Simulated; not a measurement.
**Re(0001) / 3 layers Os(0001) / Re(0001): conductance against the plane-wave cutoff**

Wanted: the least effort in the plane-wave cutoff that serves for the transmission of Re(0001) / 3 layers Os(0001) / Re(0001).

Program: an electronic-structure code. Level of theory: plane-wave DFT, PBE, PAW files; ballistic transport by layer matching (Landauer), zero bias. Results are calculated unless marked as measured.

### 1. Set-up

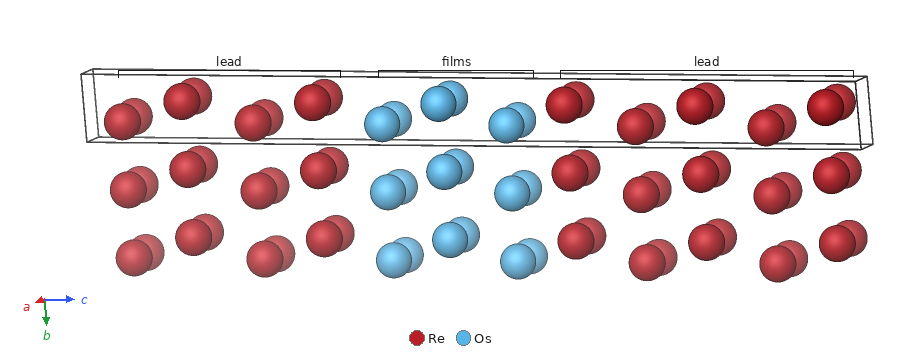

The cell as given, from the side, with the c axis across the page (rhenium red, osmium blue). 2×3×1 cells are drawn.

The cell holds 12 atoms: 9 Re and 3 Os. Its edges and angles: a = 2.761 Å, b = 2.761 Å, c = 26.417 Å, α = 90.0°, β = 90.0°, γ = 120.0°. It derives from Re and Os. Regions: lead, 9 atoms (9 Re); films, 3 atoms (3 Os). The structure is stacked along c, and the current runs across the ab planes.

### 2. Rung 1

This rung of a ladder sets the plane-wave cutoff to 150 eV, coarser than advised. Energies from -0.27 to 0.27 eV in steps of 0.036 eV cover the slope of the Fermi function at 300 K, so the program can form a conductance.

Contents of input.yaml:

```yaml
crystal:
  lattice:
    - [2.7608, 0.0, 0.0]
    - [-1.3804, 2.3909229348, 0.0]
    - [0.0, 0.0, 26.4167271554]
  atoms:
    - { symbol: Re, position: [0.3333333333, 0.6666666667, 0.0421910706] }
    - { symbol: Re, position: [0.6666666667, 0.3333333333, 0.1265732118] }
    - { symbol: Re, position: [0.3333333333, 0.6666666667, 0.2109553529] }
    - { symbol: Re, position: [0.6666666667, 0.3333333333, 0.2953374941] }
    - { symbol: Os, position: [0.3333333333, 0.6666666667, 0.3776220196] }
    - { symbol: Os, position: [0.6666666667, 0.3333333333, 0.4578089294] }
    - { symbol: Os, position: [0.3333333333, 0.6666666667, 0.5379958392] }
    - { symbol: Re, position: [0.6666666667, 0.3333333333, 0.6202803647] }
    - { symbol: Re, position: [0.3333333333, 0.6666666667, 0.7046625059] }
    - { symbol: Re, position: [0.6666666667, 0.3333333333, 0.7890446471] }
    - { symbol: Re, position: [0.3333333333, 0.6666666667, 0.8734267882] }
    - { symbol: Re, position: [0.6666666667, 0.3333333333, 0.9578089294] }
kpoints:
  mp_grid: { grid: [13, 13, 1] }
hamiltonian:
  xc: pbe
scf:
  occupations: { method: fermi_dirac, width: 0.1 }
output:
  transmission:
    leads: [[0, 2]]
    kmesh: [20, 20]
    e_range: [-0.27, 0.27]
    de: 0.036
basis:
  ecutwfc: 150
```

The run is started by

```sh
dft run input.yaml --threads 4 --pin off --max-ram 8192MiB --backend cpu --events-out ev --progress --plain --runs-dir out
```

Numbers of over 12 decimals in the logs are rounded to 6 here.

Log:

```text
Warning: basis.ecutwfc = 150 eV is below the records' recommended 420 eV, and the density's cutoff is lower with it unless basis.ecutrho_ratio is high enough to keep the records' density cutoff: compare with a run at a higher cutoff
Warning: basis.ecutrho_ratio 4 (ecutrho = 600 eV, dense FFT grid 12×12×108): the grid does not resolve the core-correction charge of Re (measure 0.97 e/Å^2.5), Os (0.70); warned from 0.08. The energy and each atom's force then go with where the atoms sit on the grid: [figures from the program's tests cut] If this deck is also warned that a cutoff or its ratio is below what is recommended, mend that before anything be [...]
Engine: dft, aarch64-unknown-linux-gnu
Pseudopotentials: kind: paw
Pseudopotential: Re, paw, valence charge 15, recommended cutoff 420 eV (normal), Re.paw
Pseudopotential: Os, paw, valence charge 16, recommended cutoff 420 eV (normal), Os.paw
Functional definition: PBE
  parameter kappa = 0.804
  parameter beta = 0.066725
  exchange = pbe_x(kappa = kappa, mu = beta*pi^2/3)
  correlation = pbe_c(beta = beta)
Crystal: 12 atoms, lattice volume = 174.373 Å³
Basis set: ecut = 150 eV, 731 PW (Γ)
Bands: 110, of which v1, the nominal top of the filled ones, is band 92 counted from 1 (91 counted from 0)
Symmetry: 12 space group operations
Space group: P-6m2 (ITA 187), of the structure as read, at distance tolerance 5.6e-5 Å
k-points: 21 of 169 (time reversal used)
Non-local potential: Re, projectors of the file, l = 0: 3, l = 1: 2, l = 2: 2, l = 3: 1
Non-local potential: Os, projectors of the file, l = 0: 3, l = 1: 2, l = 2: 2, l = 3: 1
PAW form: soft (Blöchl's): semilocal exchange-correlation on the pseudo side does not see the compensation charge
PAW one-centre angular grid: Re, 590 points (default); XC on 64 Gauss nodes
PAW one-centre angular grid: Os, 590 points (default); XC on 64 Gauss nodes
Initial density: superposition of atomic densities (neutral atoms: chi_scale 0, normalization atom), corrected by the library's trained network
Initial wavefunctions: pseudopotential atomic-orbital guess
Functional: x = pbe(κ = 0.804, μ = 0.219515), c = pbe(β = 0.066725)
SCF iter   1: F=—  HF=-131677.318959 eV  |F-HF|=—  |Δ(HF+E_count)|=         —  Δρ=2.83e-1  dr2=9.58e1  ethr=1.77e-3  ⟨swp⟩=4.7  Hψ=7271  notcnv=0  defer=4
preconditioner: auto → Kerker (q_TF=auto, 2.750 Å⁻¹)  [metal: Δε(μ)=0.005 eV  Ē_g=6.976 eV  σ=0.100 eV  W_gap=0.01  n_scr=64 (ndim 8)  ℏωp=26.2 eV  f_vac=0.000  D(μ)=7.09/eV (n_scr^D=52)]
SCF iter   2: F=—  HF=-131646.094435 eV  |F-HF|=—  |Δ(HF+E_count)|=    3.12e1  Δρ=1.69e-1  dr2=3.50e1  ethr=1.77e-3  ⟨swp⟩=2.0  Hψ=4881  notcnv=0  defer=96
SCF iter   3: F=—  HF=-131628.596079 eV  |F-HF|=—  |Δ(HF+E_count)|=    1.75e1  Δρ=6.30e-3  dr2=3.85e-2  ethr=1.77e-3  ⟨swp⟩=3.4  Hψ=4718  notcnv=0  defer=96
SCF iter   4: F=—  HF=-131628.668613 eV  |F-HF|=—  |Δ(HF+E_count)|=   7.25e-2  Δρ=1.87e-3  dr2=1.62e-2  ethr=2.10e-5  ⟨swp⟩=2.6  Hψ=4711  notcnv=0  defer=54
SCF iter   5: F=—  HF=-131628.668967 eV  |F-HF|=—  |Δ(HF+E_count)|=   3.53e-4  Δρ=3.86e-4  dr2=3.25e-3  ethr=8.87e-6  ⟨swp⟩=1.0  Hψ=2256  notcnv=0  defer=54
SCF iter   6: F=—  HF=-131628.668916 eV  |F-HF|=—  |Δ(HF+E_count)|=   5.05e-5  Δρ=8.14e-5  dr2=2.68e-4  ethr=1.77e-6  ⟨swp⟩=1.0  Hψ=2256  notcnv=0  defer=54
SCF iter   7: F=—  HF=-131628.668912 eV  |F-HF|=—  |Δ(HF+E_count)|=   4.60e-6  Δρ=1.54e-5  dr2=1.94e-6  ethr=1.46e-7  ⟨swp⟩=1.0  Hψ=2256  notcnv=0  defer=54
SCF iter   8: F=—  HF=-131628.668925 eV  |F-HF|=—  |Δ(HF+E_count)|=   1.36e-5  Δρ=4.57e-6  dr2=1.55e-7  ethr=1.06e-9  ⟨swp⟩=1.1  Hψ=2297  notcnv=0  defer=54
SCF iter   9: F=-131628.668925 eV  HF=-131628.668925 eV  |F-HF|=5.94e-9  |Δ(HF+E_count)|=   8.67e-9  Δρ=8.06e-7  dr2=6.35e-9  ethr=5.46e-11  ⟨swp⟩=5.7  Hψ=5177  notcnv=0
SCF 1 converged in 9 iterations: F = -131628.668925 eV  dr2 = 6.35e-9
  greatest PAW one-centre occupation: 1.209 electrons in one spin orbital (limit 2), on the Os atom at site 6 (counted from 0), in its partial waves of l = 1
transmission: 194 of 1936 steps passed
transmission: 388 of 1936 steps passed
[...]
transmission: 1936 of 1936 steps passed
SCF converged after 9 iterations
Free energy (F): -131628.668925 eV
Harris-Foulkes:  -131628.668925 eV  (|F-HF|=5.94e-9)
Internal energy: -131628.377074 eV  (E = F + TS)
E sigma→0 (E₀):  -131628.522999 eV
Entropy (-TS):   -0.291851 eV (-24.321 meV/atom)
Fermi energy:    25.518189 eV
--- Per-component energies (eV) ---
  E_band       = -1070.427385
  E_kinetic    = 6371.992710
  E_local      = -9096.044431  (includes V_loc(G=0)·N_el)
  E_nonlocal   = 194.162280
  E_hartree    = 3298.820562
  E_xc         = -4347.726644
  E_vxc        = -3518.451425  (∫ρ·V_xc dr)
  E_paw        = -104720.437767  (= ΣΔE_a)
  E_vpaw       = -1619.763754  (= ΣTr[D̂ρ^β])
  E_aug_tail   = 0.037359  (compensation charges beyond the density's cutoff)
  E_ewald      = -23329.181143
  E_smearing   = -0.291851  (= −TS)
  E_closure    = 0.000000  (closes the sum)
  Σ components = -131628.668925   (vs F -131628.668925, Δ=0.00e0)
--- Band table (eV; the first three rows and the last of 21) ---
  k-point 0: bands = [... 88 lower, 24.0337, 24.2034, 24.2034, 24.3784, 24.3784, 24.4924, 24.4924, 25.2675, ... 14 higher]
  k-point 1: bands = [... 88 lower, 24.1361, 24.2054, 24.2332, 24.2382, 24.2966, 24.5329, 24.6821, 24.9630, ... 14 higher]
  k-point 2: bands = [... 88 lower, 24.2621, 24.4199, 24.4717, 24.5858, 24.6088, 24.6593, 24.7607, 24.8674, ... 14 higher]
  k-point 20: bands = [... 88 lower, 25.0331, 25.5297, 25.5446, 26.5196, 26.5428, 27.3647, 27.4350, 27.7535, ... 14 higher]
--- Transmission ---
  basis      : 19 plane waves across, 44 finite elements along
  points     : 44, standing for a mesh of 20 x 20
  filling    : by the input's occupations and mesh, since the crystals that have channels conduct as metals do. If one of these is a semiconductor, that mesh has misplaced its level
  energies   : 16 from -0.270000 to 0.270000 eV about the Fermi level, 0.036000 eV apart; the leads are filled to 0.000000 eV, and channels, transmission and decay are at 0.018000 eV
  crystal 0  : Re2, at the sites [0, 2], period 4.4582 Å, over 20.06 Å; its Hamiltonian steps by up to 11.6 meV
    offset         : up to 0.0000 Å between an atom of the period and one for which it stands
    filled         : the energies don't show the level at which it is neutral, so that its conductances can be far off (widen output.transmission.e_range or lay more layers, and without a second SCF fill by fermi_dirac at their temperature on more k-points)
    channels       : 1.767500e0 a spin
    conductance    : 2.0063e15 S/m² at 300 K; may be off by some 0.0 % by where its bands' edges are placed, 8.3 % from the k-mesh
  junction   : crystal 0 to crystal 0, -0.70 to 21.26 Å
    transmission   : 8.508876e-1 a spin
    conductance    : 9.9430e14 S/m² at 300 K (1.0116e15 on every other point, 9.9075e14 on every other energy)
    error estimate : 0.4 % from the energy spacing and 0.1 % from band edges of the leads and from resonances (wavevectors taken as independent; lower de), 6.2 % from the k-mesh, 5.9 % from the steps of its leads' Hamiltonians or their offsets (lay more layers)
    resistance     : 5.0733e-4 Ω µm² beyond half of each lead's own
```

The job ended after 15 s (4 threads of Arm Neoverse V1, shared host; peak memory 0.44 GiB).

Reading the cycles: dr2 is the Hartree energy of the density residual (eV), the measure of convergence; HF is the Harris–Foulkes estimate of the energy, which meets the free energy F at convergence.

The run finished; it serves as a test, and its numbers are not taken as the result.

### 3. Rung 2

This rung of a ladder sets the plane-wave cutoff to 200 eV, coarser than advised.

input.yaml, as its differences from that of step 2:

```diff
@@ -31,2 +31,2 @@
 basis:
-  ecutwfc: 150
+  ecutwfc: 200
```

Log:

```text
[...]
Crystal: 12 atoms, lattice volume = 174.373 Å³
Basis set: ecut = 200 eV, 1135 PW (Γ)
Bands: 110, of which v1, the nominal top of the filled ones, is band 92 counted from 1 (91 counted from 0)
Symmetry: 12 space group operations
[...]
k-points: 21 of 169 (time reversal used)
[...]
SCF iter   1: F=—  HF=-131888.932081 eV  |F-HF|=—  |Δ(HF+E_count)|=         —  Δρ=1.16e-1  dr2=2.40e1  ethr=1.77e-3  ⟨swp⟩=4.4  Hψ=6959  notcnv=0
[...]
SCF iter   9: F=-131883.342594 eV  HF=-131883.342594 eV  |F-HF|=1.14e-9  |Δ(HF+E_count)|=  2.33e-10  Δρ=2.82e-7  dr2=1.15e-9  ethr=1.68e-11  ⟨swp⟩=1.0  Hψ=4732  notcnv=0
SCF 1 converged in 9 iterations: F = -131883.342594 eV  dr2 = 1.15e-9
[...]
transmission: 172 of 1716 steps passed
transmission: 344 of 1716 steps passed
[...]
transmission: 1716 of 1716 steps passed
SCF converged after 9 iterations
Free energy (F): -131883.342594 eV
[...]
Internal energy: -131883.036960 eV  (E = F + TS)
E sigma→0 (E₀):  -131883.189777 eV
Entropy (-TS):   -0.305634 eV (-25.470 meV/atom)
Fermi energy:    24.783016 eV
[...]
--- Band table (eV; the first three rows and the last of 21) ---
  k-point 0: bands = [... 88 lower, 23.2905, 23.4610, 23.4610, 23.6641, 23.6641, 23.9677, 23.9677, 24.6096, ... 14 higher]
  k-point 1: bands = [... 88 lower, 23.5029, 23.6181, 23.7850, 23.7852, 23.7945, 23.9359, 24.2093, 24.2906, ... 14 higher]
  k-point 2: bands = [... 88 lower, 23.9039, 23.9164, 23.9175, 23.9669, 24.1497, 24.2644, 24.3395, 24.3620, ... 14 higher]
  k-point 20: bands = [... 88 lower, 24.5838, 24.7424, 24.7518, 25.4666, 25.5144, 26.2508, 26.5568, 26.6906, ... 14 higher]
--- Transmission ---
  basis      : 31 plane waves across, 39 finite elements along
  points     : 44, standing for a mesh of 20 x 20
[...]
channels       : 1.275000e0 a spin
[...]
slowest decay  : 0.0190 /Å at (0.2000, 0.0500)
  junction   : crystal 0 to crystal 0, -0.70 to 21.26 Å
    transmission   : 9.482265e-1 a spin
[...]
resistance     : 2.2900e-4 Ω µm² beyond half of each lead's own
```

The job ended after 16 s (4 threads; peak memory 0.5 GiB).

The run finished; it serves as a test, and its numbers are not taken as the result.

### 4. Rung 3

This rung of a ladder sets the plane-wave cutoff to 250 eV, coarser than advised.

input.yaml, as its differences from that of step 3:

```diff
@@ -31,2 +31,2 @@
 basis:
-  ecutwfc: 200
+  ecutwfc: 250
```

Log:

```text
[...]
Crystal: 12 atoms, lattice volume = 174.373 Å³
Basis set: ecut = 250 eV, 1617 PW (Γ)
Bands: 110, of which v1, the nominal top of the filled ones, is band 92 counted from 1 (91 counted from 0)
Symmetry: 12 space group operations
[...]
k-points: 21 of 169 (time reversal used)
[...]
SCF iter   1: F=—  HF=-131954.346527 eV  |F-HF|=—  |Δ(HF+E_count)|=         —  Δρ=3.75e-2  dr2=1.78e1  ethr=1.77e-3  ⟨swp⟩=4.5  Hψ=6893  notcnv=0
[...]
SCF iter   8: F=-131953.914995 eV  HF=-131953.914995 eV  |F-HF|=3.09e-9  |Δ(HF+E_count)|=   1.93e-8  Δρ=1.24e-6  dr2=4.72e-9  ethr=5.46e-11  ⟨swp⟩=4.9  Hψ=4791  notcnv=0
SCF 1 converged in 8 iterations: F = -131953.914995 eV  dr2 = 4.72e-9
[...]
transmission: 190 of 1892 steps passed
transmission: 379 of 1892 steps passed
[...]
transmission: 1892 of 1892 steps passed
SCF converged after 8 iterations
Free energy (F): -131953.914995 eV
[...]
Internal energy: -131953.609912 eV  (E = F + TS)
E sigma→0 (E₀):  -131953.762453 eV
Entropy (-TS):   -0.305083 eV (-25.424 meV/atom)
Fermi energy:    24.543188 eV
[...]
--- Band table (eV; the first three rows and the last of 21) ---
  k-point 0: bands = [... 88 lower, 23.2588, 23.4663, 23.4663, 23.6704, 23.6704, 23.7271, 23.7271, 24.2496, ... 14 higher]
  k-point 1: bands = [... 88 lower, 23.2618, 23.4446, 23.4957, 23.5369, 23.5384, 23.7495, 23.9088, 24.0401, ... 14 higher]
  k-point 2: bands = [... 88 lower, 23.5517, 23.6174, 23.6327, 23.6712, 23.7702, 23.8417, 23.9380, 23.9956, ... 14 higher]
  k-point 20: bands = [... 88 lower, 24.3926, 24.4116, 24.4315, 25.2923, 25.3366, 26.1272, 26.5057, 26.7310, ... 14 higher]
--- Transmission ---
  basis      : 37 plane waves across, 43 finite elements along
  points     : 44, standing for a mesh of 20 x 20
[...]
filled         : 104.1 meV over the level at which it is neutral
    channels       : 1.285000e0 a spin
[...]
slowest decay  : 0.0001 /Å at (0.3000, 0.0000)
  junction   : crystal 0 to crystal 0, -0.70 to 21.26 Å
    transmission   : 9.837405e-1 a spin
[...]
resistance     : 2.3091e-4 Ω µm² beyond half of each lead's own
```

Elapsed: 27 s, on 4 threads; peak memory 0.55 GiB; 72 s of CPU time.

The run finished; it serves as a test, and its numbers are not taken as the result.

### 5. Rung 4

This rung of a ladder sets the plane-wave cutoff to 300 eV, coarser than advised.

input.yaml, as its differences from that of step 4:

```diff
@@ -31,2 +31,2 @@
 basis:
-  ecutwfc: 250
+  ecutwfc: 300
```

Log:

```text
[...]
Crystal: 12 atoms, lattice volume = 174.373 Å³
Basis set: ecut = 300 eV, 2031 PW (Γ)
Bands: 110, of which v1, the nominal top of the filled ones, is band 92 counted from 1 (91 counted from 0)
Symmetry: 12 space group operations
[...]
k-points: 21 of 169 (time reversal used)
[...]
SCF iter   1: F=—  HF=-131965.325275 eV  |F-HF|=—  |Δ(HF+E_count)|=         —  Δρ=1.88e-2  dr2=1.62e1  ethr=1.77e-3  ⟨swp⟩=4.7  Hψ=7012  notcnv=0
[...]
SCF iter   8: F=-131965.160555 eV  HF=-131965.160555 eV  |F-HF|=3.49e-10  |Δ(HF+E_count)|=   5.12e-9  Δρ=6.26e-7  dr2=7.00e-10  ethr=2.86e-11  ⟨swp⟩=1.0  Hψ=5649  notcnv=0
SCF 1 converged in 8 iterations: F = -131965.160555 eV  dr2 = 7.00e-10
[...]
transmission: 198 of 1980 steps passed
transmission: 396 of 1980 steps passed
[...]
transmission: 1980 of 1980 steps passed
SCF converged after 8 iterations
Free energy (F): -131965.160555 eV
[...]
Internal energy: -131964.853422 eV  (E = F + TS)
E sigma→0 (E₀):  -131965.006988 eV
Entropy (-TS):   -0.307133 eV (-25.594 meV/atom)
Fermi energy:    24.476669 eV
[...]
--- Band table (eV; the first three rows and the last of 21) ---
  k-point 0: bands = [... 88 lower, 23.2326, 23.4390, 23.4390, 23.5976, 23.5976, 23.6698, 23.6698, 24.1390, ... 14 higher]
  k-point 1: bands = [... 88 lower, 23.2272, 23.4212, 23.4379, 23.4922, 23.4977, 23.7017, 23.8712, 23.9228, ... 14 higher]
  k-point 2: bands = [... 88 lower, 23.5043, 23.5789, 23.5970, 23.6081, 23.7204, 23.8135, 23.8736, 23.9558, ... 14 higher]
  k-point 20: bands = [... 88 lower, 24.3242, 24.3492, 24.3618, 25.2341, 25.2819, 26.0484, 26.4118, 26.6247, ... 14 higher]
--- Transmission ---
  basis      : 37 plane waves across, 45 finite elements along
  points     : 44, standing for a mesh of 20 x 20
[...]
filled         : 12.5 meV over the level at which it is neutral
    channels       : 1.345000e0 a spin
[...]
slowest decay  : 0.0518 /Å at (0.1000, 0.1000)
  junction   : crystal 0 to crystal 0, -0.70 to 21.26 Å
    transmission   : 9.748347e-1 a spin
[...]
resistance     : 2.3308e-4 Ω µm² beyond half of each lead's own
```

Run time: 38 s. Hardware: 4 threads; peak memory 0.62 GiB; 98 s of CPU time.

The run finished; it serves as a test, and its numbers are not taken as the result.

### 6. Rung 5

This rung of a ladder sets the plane-wave cutoff to 360 eV, coarser than advised.

input.yaml, as its differences from that of step 5:

```diff
@@ -31,2 +31,2 @@
 basis:
-  ecutwfc: 300
+  ecutwfc: 360
```

Log:

```text
[...]
Crystal: 12 atoms, lattice volume = 174.373 Å³
Basis set: ecut = 360 eV, 2775 PW (Γ)
Bands: 110, of which v1, the nominal top of the filled ones, is band 92 counted from 1 (91 counted from 0)
Symmetry: 12 space group operations
[...]
k-points: 21 of 169 (time reversal used)
[...]
SCF iter   1: F=—  HF=-131966.639240 eV  |F-HF|=—  |Δ(HF+E_count)|=         —  Δρ=1.70e-2  dr2=1.58e1  ethr=1.77e-3  ⟨swp⟩=5.0  Hψ=7227  notcnv=0
[...]
SCF iter   8: F=-131966.488404 eV  HF=-131966.488404 eV  |F-HF|=7.86e-10  |Δ(HF+E_count)|=   4.98e-9  Δρ=6.84e-7  dr2=1.27e-9  ethr=2.95e-11  ⟨swp⟩=1.0  Hψ=5637  notcnv=0
SCF 1 converged in 8 iterations: F = -131966.488404 eV  dr2 = 1.27e-9
[...]
transmission: 207 of 2068 steps passed
transmission: 414 of 2068 steps passed
[...]
transmission: 2068 of 2068 steps passed
SCF converged after 8 iterations
Free energy (F): -131966.488404 eV
[...]
Internal energy: -131966.181099 eV  (E = F + TS)
E sigma→0 (E₀):  -131966.334752 eV
Entropy (-TS):   -0.307305 eV (-25.609 meV/atom)
Fermi energy:    24.469637 eV
[...]
--- Band table (eV; the first three rows and the last of 21) ---
  k-point 0: bands = [... 88 lower, 23.2305, 23.4376, 23.4376, 23.5967, 23.5967, 23.6687, 23.6687, 24.1233, ... 14 higher]
  k-point 1: bands = [... 88 lower, 23.2217, 23.4187, 23.4343, 23.4851, 23.4916, 23.6980, 23.8686, 23.9101, ... 14 higher]
  k-point 2: bands = [... 88 lower, 23.4993, 23.5739, 23.5938, 23.6040, 23.7163, 23.8114, 23.8719, 23.9532, ... 14 higher]
  k-point 20: bands = [... 88 lower, 24.3204, 24.3456, 24.3583, 25.2305, 25.2788, 26.0351, 26.4010, 26.6111, ... 14 higher]
--- Transmission ---
  basis      : 55 plane waves across, 47 finite elements along
  points     : 44, standing for a mesh of 20 x 20
[...]
filled         : 1.3 meV over the level at which it is neutral
    channels       : 1.345000e0 a spin
[...]
slowest decay  : 0.0590 /Å at (0.1000, 0.1000)
  junction   : crystal 0 to crystal 0, -0.70 to 21.26 Å
    transmission   : 9.988793e-1 a spin
[...]
resistance     : 2.3381e-4 Ω µm² beyond half of each lead's own
```

It took 45 s on 4 threads; peak memory 0.72 GiB.

The run finished; it serves as a test, and its numbers are not taken as the result.

(Part 1 of 2 ends here.)

[Logs are printed without paths, hosts, clocks, repeated set-up lines and the standing remarks that a program may print on its own settings, such as how far it seeks lower states.]

[Hosts, paths, dates, database ids (printed as entryN), source tags and the programs' standing remarks are cut or masked in the printed files.]
